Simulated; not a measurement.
A series of calculations on BNH5Cl

**1. Relaxation**

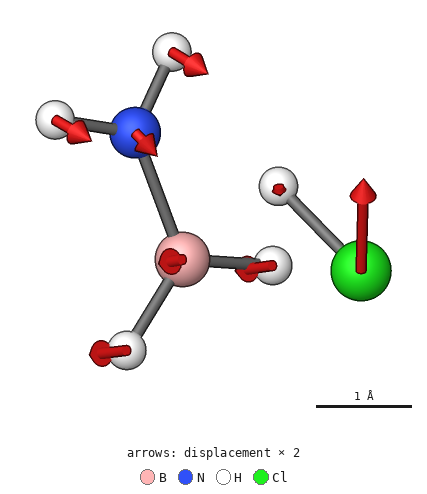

This is a relaxation of BNH5Cl. The starting structure is drawn; red arrows show the displacements, 2 times their true length. The two geometries are superimposed by the best rigid fit.

A ball-and-stick model, seen from a free direction.

The run was meant to prepare an end point of a later path (reaction) calculation, from a guessed geometry; whether the relaxed structure still is that end point isn't judged here.

Theory: RKS PBE0-D4/def2-SVP. Set-up: no spin polarisation; force threshold 0.03 eV/Å; at most 50 steps.

Q: Atoms of which element are displaced furthest, and by how much?

A: Chlorine: up to 0.62 Å, against 0.36 Å for hydrogen.

Q: What did the optimiser do to the structure, and how much energy did it gain?

A: The largest move after the best rigid fit is that of the Cl atom, 0.62 Å. By element the largest moves are Cl 0.62 Å, H 0.36 Å, B 0.23 Å, N 0.19 Å. Near-neighbour distances that change, for instance: B–N 1.471 → 1.398 Å, Cl–H 1.333 → 1.299 Å, B–H 1.203 → 1.207 Å. Over 7 geometry steps the energy falls by 0.188 eV. Largest force component: 2.4 eV/Å at the start, 0.024 eV/Å at the end. Cost: 8.8 s on 1 thread of AMD EPYC 9R45 96-Core Processor (Zen 5) (shared host), peak memory 0.15 GiB.

Limits of the set-up: the start holds two separate molecules, 2.3 Å apart at their closest, whose relative position is a soft coordinate.

**2. Relaxation**

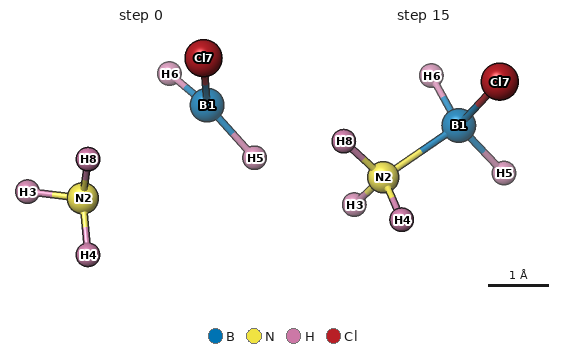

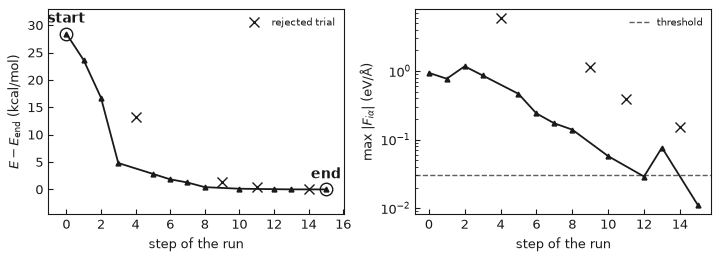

First and last geometry of a relaxation of BNH5Cl, with the history of the run. Style: ball-and-stick. Shown from a free direction.

The run was meant to prepare an end point of a later path (reaction) calculation, from a guessed geometry; whether the relaxed structure still is that end point isn't judged here.

Level of theory: RKS PBE0-D4/def2-SVP. Set-up: no spin polarisation; force threshold 0.03 eV/Å; at most 50 steps.

Q: Read the history and describe the run.

A: It converged. The atom that moves furthest after the best rigid fit is H3 (0.89 Å). By element the largest moves are H 0.89 Å, B 0.65 Å, Cl 0.48 Å, N 0.47 Å. Some distances before and after: B1–N2 2.729 → 1.625 Å, B1–Cl7 1.825 → 1.856 Å, B1–H5 1.199 → 1.218 Å, N2–H8 1.038 → 1.022 Å. New bonds form, among them: B1–N2 (2.73 → 1.62 Å). Among the angles between lasting bonds that change: H5–B1–H6 125.9° → 115.1°, H5–B1–Cl7 116.9° → 112.7°, H6–B1–Cl7 116.4° → 112.7°. Over 11 accepted moves (15 points after the start) the energy falls by 28.5 kcal/mol. Largest force component: 0.94 eV/Å at the start, 0.011 eV/Å at the end. The line search rejected the trial steps at points 4, 9, 11, 14 of the run, counted from 0. The forces were under the threshold at step 12 (counted from 0), but the run went on from there.

```tsv
step	E − E(0), kcal/mol	largest force component, eV/Å	note
0	0.00	0.9441	
1	-4.83	0.7738	
2	-11.69	1.1747	
3	-23.63	0.8642	
4	-15.27	5.9324	rejected
5	-25.61	0.4657	
6	-26.61	0.2412	
7	-27.19	0.1727	
8	-28.04	0.1399	
9	-27.17	1.1514	rejected
10	-28.33	0.0574	
11	-27.98	0.3935	rejected
12	-28.41	0.0289	
13	-28.45	0.0765	
14	-28.40	0.1533	rejected
15	-28.46	0.0111
```

Limits of the set-up: the start holds two separate molecules, 2.6 Å apart at their closest, whose relative position is a soft coordinate.

**3. Path**

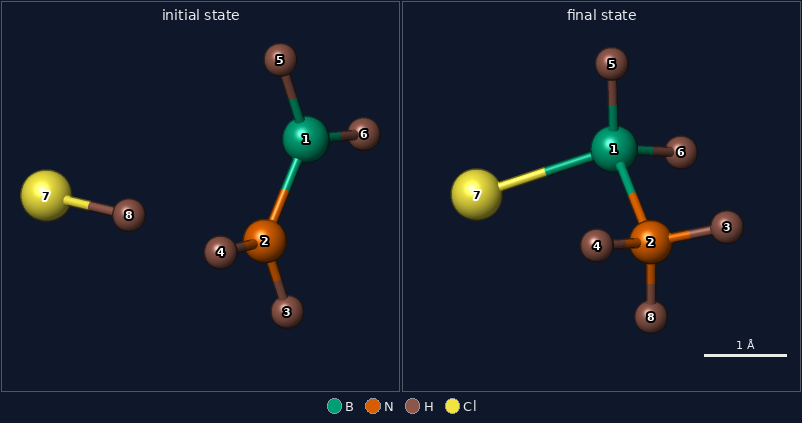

The two relaxed end points of a path for BNH₅Cl. The picture is a ball-and-stick view, seen at a tilt.

The calculation used an electronic-structure code, RKS PBE0-D4/def2-SVP.

Settings: 5 movable images; climbing image; force threshold 0.05 eV/Å; iteration limit 60.

Start:
```xyz
8

B     0.0455   -0.3531    0.2230
N     0.0259   -0.2063    1.6132
H    -0.8102   -0.3394    2.1705
H     0.8678   -0.1192    2.1709
H     1.1011   -0.2658   -0.3566
H    -0.9966   -0.5411   -0.3570
Cl   -0.4101    3.1300    1.1657
H    -0.2439    1.8571    1.3663
```

End:
```xyz
8

B    -0.0058    0.4517    0.1871
N    -0.1251    0.1643    1.7818
H    -0.3007   -0.8241    1.9741
H     0.7363    0.4430    2.2568
H     0.9508   -0.1962   -0.1969
H    -1.0772    0.1244   -0.2899
Cl    0.2873    2.2822    0.1002
H    -0.8861    0.7170    2.1829
```

Q: What barrier does the band find between them, and by what path?

A: Forward barrier 0.54 eV, backward barrier 1.32 eV, with image 2 at the top; the reaction energy is −0.78 eV. Breaking: Cl7–H8 (1.30 → 1.49 at the top → 2.86 Å). Forming: B1–Cl7 (3.64 → 2.44 at the top → 1.86 Å), N2–H8 (2.10 → 1.38 at the top → 1.02 Å). The band is converged. At the top, the vibrational analysis gives one imaginary mode (955i cm⁻¹), as a transition state must have.

Energies of the converged images:

```csv
image,path (Å),E (eV)
0,0.00,0.000
1,0.68,0.067
2,1.36,0.542
3,1.92,-0.358
4,2.48,-0.702
5,3.04,-0.749
6,3.61,-0.779
```

The geometry at the top of the path:

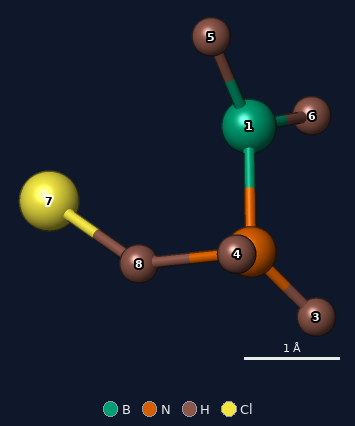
